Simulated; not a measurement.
# TiGa2: what a guessed cell relaxes into

Aim: relax a trial structure of TiGa2 and see where it ends.

Computed with an electronic-structure code (DFT PBE, scalar-relativistic, plane waves, PAW, unless a step's input says otherwise).

### Step 1. The structure to begin with

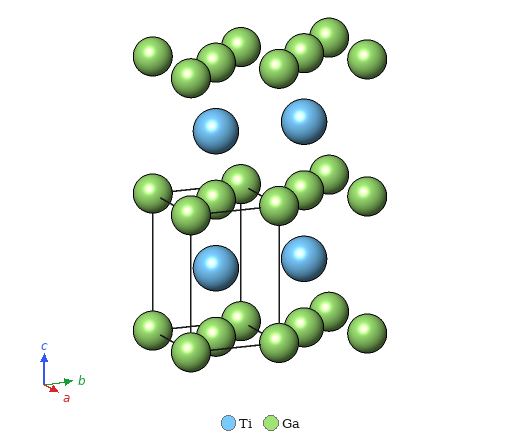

The starting structure, seen slightly off an axis (titanium blue, gallium green). 1×2×2 cells are drawn. Atoms on the faces are drawn again on the opposite ones.

As a file:

```
Ti Ga
1.0
     3.43467    0.00000    0.00000
     0.00000    3.43467    0.00000
     0.00000    0.00000    5.05804
Ti Ga
1 2
Direct
  0.50000 0.50000 0.50000
  0.00000 0.00000 0.00000
  0.50000 0.50000 0.00000
```

Recipe of the guess: random cell by space group and Wyckoff sites (P4/mmm, No. 123). The dimensions are guesses.

### Step 2. The guess as it stands, on a coarse mesh

File input.yaml:

```yaml
crystal:
  lattice:
    - [3.43467341, 0.0, 0.0]
    - [0.0, 3.43467341, 0.0]
    - [0.0, 0.0, 5.05804125]
  atoms:
    - { symbol: Ti, position: [0.5, 0.5, 0.5] }
    - { symbol: Ga, position: [0.0, 0.0, 0.0] }
    - { symbol: Ga, position: [0.5, 0.5, 0.0] }
basis:
  ecutwfc: 420
kpoints:
  mp_grid: { grid: [6, 6, 4] }
hamiltonian:
  xc: pbe
scf:
  occupations: { method: gaussian, width: 0.1 }
  lower_state_search: "off"
output:
  forces: true
  stress: true
  eigenvalues: true
```

On the command line:

```console
$ dft run input.yaml --threads 1 --pin off --max-ram 2560MiB --backend cpu --events-out ev --progress --plain --runs-dir out
```

Log, cut to the lines that bear on the results:

```text
[...]
SCF converged after 8 iterations
Free energy (F): -10063.664713 eV
[...]
E sigma→0 (E₀):  -10063.652877 eV
Entropy (-TS):   -0.023672 eV (-7.891 meV/atom)
Fermi energy:    9.824763 eV
[...]
--- Forces (eV/Å), atoms counted from 1 ---
  atom   1  Ti     0.00000000     0.00000000     0.00000000
  atom   2  Ga     0.00000000     0.00000000     0.00000000
  atom   3  Ga     0.00000000     0.00000000     0.00000000
[...]
--- Stress (GPa, compression-positive) ---
        7.286904       0.000000       0.000000
        0.000000       7.286904       0.000000
        0.000000       0.000000       1.685283
  P = ⅓ Tr σ = 5.4197 GPa (54.197 kbar)
--- Band table (eV; the first three rows and the last of 30) ---
  k-point 0: bands = ["-47.5063", "-23.7610", "-23.7610", "-23.7212", "-5.8530", "-5.6535", "-5.5185", "-5.2708", "-5.2708", "-4.8935", "-4.8751", "-4.8751", "-4.7723", "-4.5123", "-1.0094", "6.9226", "7.9454", "9.4204", "10.5955", "10.5955", "10.7630", "10.8732", "10.8732"]
[...]
```

Run time: 1.4 s. Hardware: 1 thread of Intel Xeon 6975P-C (Granite Rapids), shared host; peak memory 0.4 GiB.

The probe gives pressure 5.4 GPa, largest force 0.00 eV/Å, gap on this mesh none (metal). A cheap, loose relaxation comes first.

### Step 3. Rough relaxation on the coarse mesh

Changes to input.yaml since step 2:

```diff
@@ -22 +22,6 @@
   eigenvalues: true
+relax:
+  adjacent_minimum: "off"
+  f_tol: 0.04
+  max_steps: 70
+  cell: { stress_tol: 0.4 }
```

On the command line:

```console
$ dft run input.yaml --threads 1 --pin off --max-ram 2560MiB --backend cpu --events-out ev --progress --plain --runs-dir out
```

Log:

```text
Warning: RAYON_NUM_THREADS=1 ignored (pool sized by the plan → 1); use --threads N
Engine: dft, x86_64-unknown-linux-gnu
Pseudopotentials: kind: paw
Pseudopotential: Ti, paw, valence charge 12, recommended cutoff 420 eV (normal), Ti.paw
Pseudopotential: Ga, paw, valence charge 13, recommended cutoff 420 eV (normal), Ga.paw
Functional definition: PBE
  parameter kappa = 0.804
  parameter beta = 0.06672455060314922
  exchange = pbe_x(kappa = kappa, mu = beta*pi^2/3)
  correlation = pbe_c(beta = beta)
Crystal: 3 atoms, lattice volume = 59.670 Å³
Basis set: ecut = 420 eV, 1165 PW (Γ), exchange–correlation on 48×48×72 points (8 copies of the dense FFT grid, shifted against one another)
Bands: 23, of which v1, the nominal top of the filled ones, is band 19 counted from 1 (18 counted from 0)
Symmetry: 16 space group operations
Space group: P4/mmm (ITA 123), of the structure as read, at distance tolerance 3.9e-5 Å
k-points: 30 of 144
Non-local potential: Ti, projectors of the file, l = 0: 3, l = 1: 2, l = 2: 3, l = 3: 1
Non-local potential: Ga, projectors of the file, l = 0: 2, l = 1: 2, l = 2: 3, l = 3: 1
PAW form: soft (Blöchl's): semilocal exchange-correlation on the pseudo side does not see the compensation charge
PAW one-centre angular grid: Ti, 590 points (default); XC on 64 Gauss nodes
PAW one-centre angular grid: Ga, 590 points (default); XC on 64 Gauss nodes
Initial density: superposition of atomic densities (neutral atoms: chi_scale 0, normalization atom), corrected by the library's trained network
Initial wavefunctions: pseudopotential atomic-orbital guess
Functional: x = pbe(κ = 0.804, μ = 0.2195149727645171), c = pbe(β = 0.06672455060314922)
SCF iter   1: F=—  HF=-10063.669345 eV  |F-HF|=—  |Δ(HF+E_count)|=         —  Δρ=7.43e-3  dr2=5.69e-2  ethr=1.77e-3  ⟨swp⟩=5.3  Hψ=2661  notcnv=0
preconditioner: auto → Kerker (q_TF=auto, 2.531 Å⁻¹)  [metal: Δε(μ)=0.011 eV  Ē_g=12.291 eV  σ=0.100 eV  W_gap=0.06  n_scr=16 (ndim 8)  ℏωp=26.3 eV  f_vac=0.000  D(μ)=5.03/eV (n_scr^D=58)]
SCF iter   2: F=—  HF=-10063.665725 eV  |F-HF|=—  |Δ(HF+E_count)|=   3.62e-3  Δρ=4.07e-3  dr2=1.40e-2  ethr=1.50e-4  ⟨swp⟩=1.0  Hψ=930  notcnv=0
SCF iter   3: F=—  HF=-10063.664940 eV  |F-HF|=—  |Δ(HF+E_count)|=   7.85e-4  Δρ=1.08e-3  dr2=1.26e-3  ethr=3.69e-5  ⟨swp⟩=1.6  Hψ=723  notcnv=0
SCF iter   4: F=—  HF=-10063.664844 eV  |F-HF|=—  |Δ(HF+E_count)|=   9.56e-5  Δρ=5.39e-4  dr2=1.12e-4  ethr=3.33e-6  ⟨swp⟩=2.0  Hψ=1115  notcnv=0
SCF iter   5: F=—  HF=-10063.664770 eV  |F-HF|=—  |Δ(HF+E_count)|=   7.46e-5  Δρ=2.01e-4  dr2=2.91e-5  ethr=2.94e-7  ⟨swp⟩=2.0  Hψ=1035  notcnv=0
SCF iter   6: F=—  HF=-10063.664713 eV  |F-HF|=—  |Δ(HF+E_count)|=   5.68e-5  Δρ=5.17e-5  dr2=1.65e-6  ethr=7.67e-8  ⟨swp⟩=2.8  Hψ=1096  notcnv=0
SCF iter   7: F=—  HF=-10063.664713 eV  |F-HF|=—  |Δ(HF+E_count)|=   5.27e-7  Δρ=2.98e-5  dr2=4.16e-7  ethr=4.34e-9  ⟨swp⟩=2.0  Hψ=1134  notcnv=0
SCF iter   8: F=-10063.664713 eV  HF=-10063.664713 eV  |F-HF|=2.58e-8  |Δ(HF+E_count)|=   2.84e-7  Δρ=9.82e-6  dr2=6.76e-8  ethr=2.63e-10  ⟨swp⟩=3.3  Hψ=2911  notcnv=0
SCF 1 converged in 8 iterations: F = -10063.664713 eV  dr2 = 6.76e-8
relax step   1: F+E_penalty+E_count = -10063.66471306 eV  Δ(F+E_penalty+E_count) = +0.000e0 eV  max|allowed force component| = 1.525e-29 eV/Å  Δτ_max = 0.0000 Å  P = +5.420 GPa  Ω = 59.670 Å³  (8 SCF iters, dr2 threshold 1.00e-7 eV, accepted)
Crystal: 3 atoms, lattice volume = 63.119 Å³
Basis set: ecut = 420 eV, 1253 PW (Γ), exchange–correlation on 48×48×72 points (8 copies of the dense FFT grid, shifted against one another)
Initial density: handed on by an earlier stage of this run
Initial wavefunctions: those handed on with the density
iter 1 solved again at ethr=3.49e-5 eV; its pass at ethr=3.10e-3 eV (dr2=1.33e-2 eV) is discarded
SCF iter   1: F=—  HF=-10063.751630 eV  |F-HF|=—  |Δ(HF+E_count)|=         —  Δρ=3.65e-3  dr2=1.35e-2  ethr=3.49e-5  ⟨swp⟩=1.6  Hψ=3807  notcnv=0
preconditioner: auto → Kerker (q_TF=auto, 2.507 Å⁻¹)  [metal: Δε(μ)=0.022 eV  Ē_g=12.086 eV  σ=0.100 eV  W_gap=0.12  n_scr=16 (ndim 8)  ℏωp=25.6 eV  f_vac=0.000  D(μ)=5.29/eV (n_scr^D=58)]
SCF iter   2: F=—  HF=-10063.750191 eV  |F-HF|=—  |Δ(HF+E_count)|=   1.44e-3  Δρ=1.62e-3  dr2=2.85e-3  ethr=3.49e-5  ⟨swp⟩=1.9  Hψ=1028  notcnv=0
SCF iter   3: F=—  HF=-10063.749751 eV  |F-HF|=—  |Δ(HF+E_count)|=   4.40e-4  Δρ=8.10e-4  dr2=6.17e-4  ethr=7.50e-6  ⟨swp⟩=2.0  Hψ=1057  notcnv=0
SCF iter   4: F=—  HF=-10063.749582 eV  |F-HF|=—  |Δ(HF+E_count)|=   1.68e-4  Δρ=2.34e-4  dr2=2.70e-5  ethr=1.62e-6  ⟨swp⟩=2.0  Hψ=1123  notcnv=0
SCF iter   5: F=—  HF=-10063.749573 eV  |F-HF|=—  |Δ(HF+E_count)|=   9.51e-6  Δρ=7.82e-5  dr2=2.87e-6  ethr=7.10e-8  ⟨swp⟩=2.0  Hψ=1137  notcnv=0
SCF iter   6: F=—  HF=-10063.749573 eV  |F-HF|=—  |Δ(HF+E_count)|=   8.28e-9  Δρ=1.91e-5  dr2=3.12e-7  ethr=7.55e-9  ⟨swp⟩=2.1  Hψ=1172  notcnv=0
SCF iter   7: F=-10063.749573 eV  HF=-10063.749573 eV  |F-HF|=2.22e-7  |Δ(HF+E_count)|=   8.29e-8  Δρ=1.53e-5  dr2=9.40e-8  ethr=7.89e-10  ⟨swp⟩=5.6  Hψ=2941  notcnv=0
SCF 2 converged in 7 iterations: F = -10063.749573 eV  dr2 = 9.40e-8
relax step   2: F+E_penalty+E_count = -10063.74957273 eV  Δ(F+E_penalty+E_count) = -8.486e-2 eV  max|allowed force component| = 1.683e-29 eV/Å  Δτ_max = 0.0000 Å  P = +1.255 GPa  Ω = 63.119 Å³  energy of the carried Pulay correction = -7.803e-4 eV  (7 SCF iters, dr2 threshold 3.00e-7 eV, accepted)
Crystal: 3 atoms, lattice volume = 64.243 Å³
iter 1 solved again at ethr=1.08e-5 eV; its pass at ethr=3.10e-3 eV (dr2=4.10e-3 eV) is discarded
SCF iter   1: F=—  HF=-10063.759228 eV  |F-HF|=—  |Δ(HF+E_count)|=         —  Δρ=2.04e-3  dr2=3.79e-3  ethr=1.08e-5  ⟨swp⟩=2.0  Hψ=3637  notcnv=0
preconditioner: auto → Kerker (q_TF=auto, 2.500 Å⁻¹)  [metal: Δε(μ)=0.016 eV  Ē_g=11.960 eV  σ=0.100 eV  W_gap=0.09  n_scr=16 (ndim 8)  ℏωp=25.4 eV  f_vac=0.000  D(μ)=5.44/eV (n_scr^D=58)]
SCF iter   2: F=—  HF=-10063.758818 eV  |F-HF|=—  |Δ(HF+E_count)|=   4.10e-4  Δρ=8.15e-4  dr2=6.91e-4  ethr=9.97e-6  ⟨swp⟩=1.2  Hψ=695  notcnv=0
SCF iter   3: F=—  HF=-10063.758739 eV  |F-HF|=—  |Δ(HF+E_count)|=   7.88e-5  Δρ=3.74e-4  dr2=1.34e-4  ethr=1.82e-6  ⟨swp⟩=2.0  Hψ=1048  notcnv=0
SCF iter   4: F=—  HF=-10063.758713 eV  |F-HF|=—  |Δ(HF+E_count)|=   2.61e-5  Δρ=1.39e-4  dr2=1.34e-5  ethr=3.53e-7  ⟨swp⟩=2.0  Hψ=1118  notcnv=0
SCF iter   5: F=—  HF=-10063.758713 eV  |F-HF|=—  |Δ(HF+E_count)|=   7.92e-8  Δρ=5.13e-5  dr2=1.63e-6  ethr=3.52e-8  ⟨swp⟩=2.1  Hψ=1148  notcnv=0
SCF iter   6: F=-10063.758713 eV  HF=-10063.758713 eV  |F-HF|=2.71e-8  |Δ(HF+E_count)|=   1.89e-7  Δρ=1.23e-5  dr2=1.11e-7  ethr=7.89e-10  ⟨swp⟩=5.7  Hψ=3116  notcnv=0
SCF 3 converged in 6 iterations: F = -10063.758713 eV  dr2 = 1.11e-7
relax step   3: F+E_penalty+E_count = -10063.75871285 eV  Δ(F+E_penalty+E_count) = -9.140e-3 eV  max|allowed force component| = 3.994e-28 eV/Å  Δτ_max = 0.0000 Å  P = +0.184 GPa  Ω = 64.243 Å³  energy of the carried Pulay correction = -1.028e-3 eV  (6 SCF iters, dr2 threshold 3.00e-7 eV, accepted)
Initial wavefunctions: pseudopotential atomic-orbital guess (no wavefunctions were taken with the density)
iter 1 solved again at ethr=4.11e-8 eV; its pass at ethr=3.10e-3 eV (dr2=1.56e-5 eV) is discarded
SCF iter   1: F=—  HF=-10063.756920 eV  |F-HF|=—  |Δ(HF+E_count)|=         —  Δρ=9.26e-4  dr2=1.32e-5  ethr=4.11e-8  ⟨swp⟩=3.0  Hψ=4332  notcnv=0
preconditioner: auto → Kerker (q_TF=auto, 2.500 Å⁻¹)  [metal: Δε(μ)=0.021 eV  Ē_g=11.925 eV  σ=0.100 eV  W_gap=0.12  n_scr=16 (ndim 8)  ℏωp=25.4 eV  f_vac=0.000  D(μ)=5.44/eV (n_scr^D=58)]
SCF iter   2: F=—  HF=-10063.759036 eV  |F-HF|=—  |Δ(HF+E_count)|=   2.12e-3  Δρ=4.73e-4  dr2=4.46e-6  ethr=3.46e-8  ⟨swp⟩=2.8  Hψ=1151  notcnv=0
SCF iter   3: F=—  HF=-10063.759716 eV  |F-HF|=—  |Δ(HF+E_count)|=   6.80e-4  Δρ=6.09e-5  dr2=1.52e-7  ethr=1.17e-8  ⟨swp⟩=2.0  Hψ=1089  notcnv=0
SCF iter   4: F=—  HF=-10063.759728 eV  |F-HF|=—  |Δ(HF+E_count)|=   1.13e-5  Δρ=1.05e-5  dr2=2.19e-8  ethr=4.00e-10  ⟨swp⟩=2.0  Hψ=1132  notcnv=0
SCF iter   5: F=—  HF=-10063.759728 eV  |F-HF|=—  |Δ(HF+E_count)|=   1.74e-7  Δρ=2.92e-6  dr2=3.09e-9  ethr=5.76e-11  ⟨swp⟩=2.0  Hψ=1129  notcnv=0
SCF iter   6: F=-10063.759728 eV  HF=-10063.759728 eV  |F-HF|=3.44e-10  |Δ(HF+E_count)|=   9.60e-9  Δρ=9.15e-7  dr2=4.79e-10  ethr=5.05e-12  ⟨swp⟩=4.0  Hψ=2389  notcnv=0
SCF 4 converged in 6 iterations: F = -10063.759728 eV  dr2 = 4.79e-10
relax step   4: F+E_penalty+E_count = -10063.75972775 eV  Δ(F+E_penalty+E_count) = -1.015e-3 eV  max|allowed force component| = 4.219e-28 eV/Å  Δτ_max = 0.0000 Å  P = +0.187 GPa  Ω = 64.243 Å³  stress off target by 3.86e-1 GPa  SCF on the basis re-selected at this cell (its energy is not comparable with the rows above)  (6 SCF iters)
basis re-selected at this cell: Δ(F+E_penalty+E_count) = -1.015e-3 eV, ΔP = +0.003 GPa vs the last step (what re-selecting the basis moved, of the pressure what is left beyond the Pulay correction that the steps carried, after the strain that the cell walked since its last selection, with what the two solves' SCF thresholds leave and, on support functions, any second-order correction that the steps lacked; it is no measure of the basis error at this ecutwfc). This SCF's stress stands 3.86e-1 GPa from its target on what of the cell is left free (relax.cell.stress_tol is 4.00e-1 GPa) and its largest allowed force component is 4.22e-28 eV/Å (relax.f_tol is 4.00e-2 eV/Å): within both
SCF converged after 6 iterations
Free energy (F): -10063.759728 eV
Harris-Foulkes:  -10063.759728 eV  (|F-HF|=3.44e-10)
Internal energy: -10063.732550 eV  (E = F + TS)
E sigma→0 (E₀):  -10063.746139 eV
Entropy (-TS):   -0.027178 eV (-9.059 meV/atom)
Fermi energy:    8.862142 eV
--- Per-component energies (eV) ---
  E_band       = -309.364089
  E_kinetic    = 500.195521
  E_local      = -5165.681060  (includes V_loc(G=0)·N_el)
  E_nonlocal   = 853.805528
  E_hartree    = 2359.672902
  E_xc         = -235.108225
  E_vxc        = -236.778336  (∫ρ·V_xc dr)
  E_paw        = -5017.800746  (= ΣΔE_a)
  E_vpaw       = -980.251405  (= ΣTr[D̂ρ^β])
  E_aug_tail   = -0.000133  (compensation charges beyond the density's cutoff)
  E_ewald      = -3358.816336
  E_smearing   = -0.027178  (= −TS)
  E_closure    = 0.000000  (closes the sum)
  Σ components = -10063.759728   (vs F -10063.759728, Δ=0.00e0)
--- Forces (eV/Å), atoms counted from 1 ---
  atom   1  Ti    -0.00000000    -0.00000000     0.00000000
  atom   2  Ga     0.00000000     0.00000000     0.00000000
  atom   3  Ga     0.00000000    -0.00000000     0.00000000
  max |Σ_I F_I| component: 3.15e-28 eV/Å
--- Stress (GPa, compression-positive) ---
        0.386346       0.000000       0.000000
        0.000000       0.386346      -0.000000
        0.000000      -0.000000      -0.211848
  P = ⅓ Tr σ = 0.1869 GPa (1.869 kbar)
--- Band table (eV; the first three rows and the last of 30) ---
  k-point 0: bands = ["-48.5454", "-24.8282", "-24.8282", "-24.7125", "-6.5265", "-6.3509", "-6.2463", "-6.0716", "-6.0716", "-5.7489", "-5.7187", "-5.7187", "-5.6429", "-5.4330", "-1.3987", "6.3679", "7.1557", "8.5166", "9.5359", "9.5709", "9.5709", "9.8138", "9.8138"]
  k-point 1: bands = ["-48.5454", "-24.8282", "-24.8282", "-24.7149", "-6.5265", "-6.3507", "-6.2431", "-6.0708", "-6.0708", "-5.7352", "-5.7173", "-5.7173", "-5.6429", "-5.4330", "-1.2314", "4.9189", "7.7925", "8.5407", "8.8593", "8.8593", "10.2323", "10.7896", "10.7896"]
  k-point 2: bands = ["-48.5453", "-24.8283", "-24.8283", "-24.7173", "-6.5265", "-6.3506", "-6.2401", "-6.0700", "-6.0700", "-5.7215", "-5.7159", "-5.7159", "-5.6429", "-5.4330", "-1.0386", "4.0812", "8.0457", "8.5627", "8.5627", "8.5655", "10.2328", "11.2129", "11.4117"]
  k-point 29: bands = ["-48.5397", "-24.8666", "-24.8666", "-24.7089", "-6.3548", "-6.2832", "-6.1334", "-6.1334", "-6.0100", "-5.7861", "-5.7075", "-5.6950", "-5.6950", "-5.6747", "4.5735", "4.9259", "4.9971", "4.9971", "7.5442", "7.7348", "10.2213", "10.2213", "10.5223"]
--- Relaxed structure (3 steps of the walk, 3 accepted, 1 SCFs on fresh bases) ---
  F+E_penalty+E_count = -10063.75972775 eV   max|allowed force component| = 4.219e-28 eV/Å   (the final SCF, on the basis selected at the relaxed cell)
  cell:  # Å, volume = 64.2434 Å³
    - [3.5534334710706195, 0.0, 0.0]
    - [0.0, 3.5534334710706195, 0.0]
    - [0.0, 0.0, 5.087821360218315]
  atoms:
    - { symbol: Ti, position: [0.5, 0.5, 0.5000000000000001] }
    - { symbol: Ga, position: [2.0990929338586993e-36, 5.4758946100661735e-37, 0.0] }
    - { symbol: Ga, position: [0.5, 0.5, 0.0] }
```

It took 5.7 s on 1 thread of Intel Xeon 6975P-C (Granite Rapids), shared host; peak memory 0.43 GiB.

Relaxation path:

| step | E - E(step 1) (eV/cell) | largest force component (eV/Å) | pressure (GPa) | volume (Å³) |
| --- | --- | --- | --- | --- |
| 1 | 0.0000 | 0.0000 | 5.42 | 59.67 |
| 2 | -0.0849 | 0.0000 | 1.25 | 63.12 |
| 3 | -0.0940 | 0.0000 | 0.18 | 64.24 |
| 4 | -0.0950 | 0.0000 | 0.19 | 64.24 |

Step 1 is the start. Step 4 repeats the geometry before it on a plane-wave basis chosen anew for that cell, so its energy need not be comparable with the rows above.

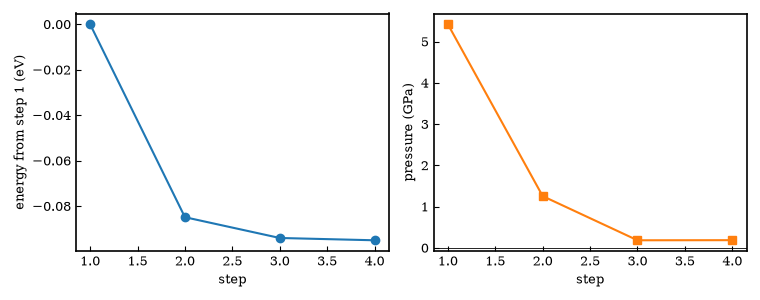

Energy and pressure along the relaxation.

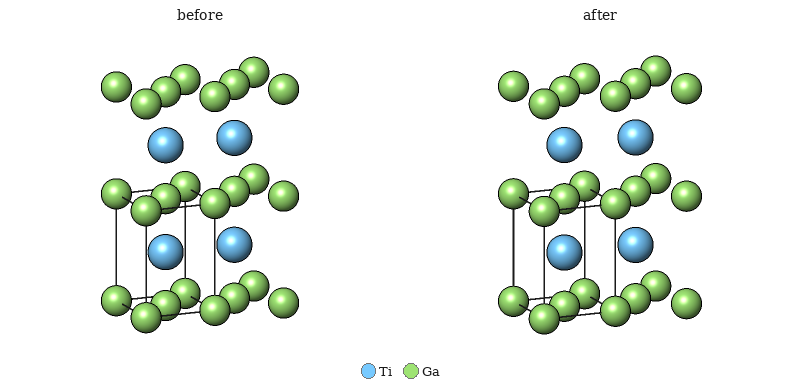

The structure before (left) and after (right) the relaxation, drawn at the same scale.

|  | before | after | change |
| --- | --- | --- | --- |
| a (Å) | 3.435 | 3.553 | +3.5 % |
| b (Å) | 3.435 | 3.553 | +3.5 % |
| c (Å) | 5.058 | 5.088 | +0.6 % |
| volume (Å³/atom) | 19.89 | 21.41 | +7.7 % |
| shortest distance (Å) | 2.429 | 2.513 | +3.5 % |
| space group (0.01 Å) | P4/mmm | P4/mmm | same |

The run keeps the 16 symmetry operations of the start, so it could not have lowered the symmetry.

(Part 1 of 2 ends here.)
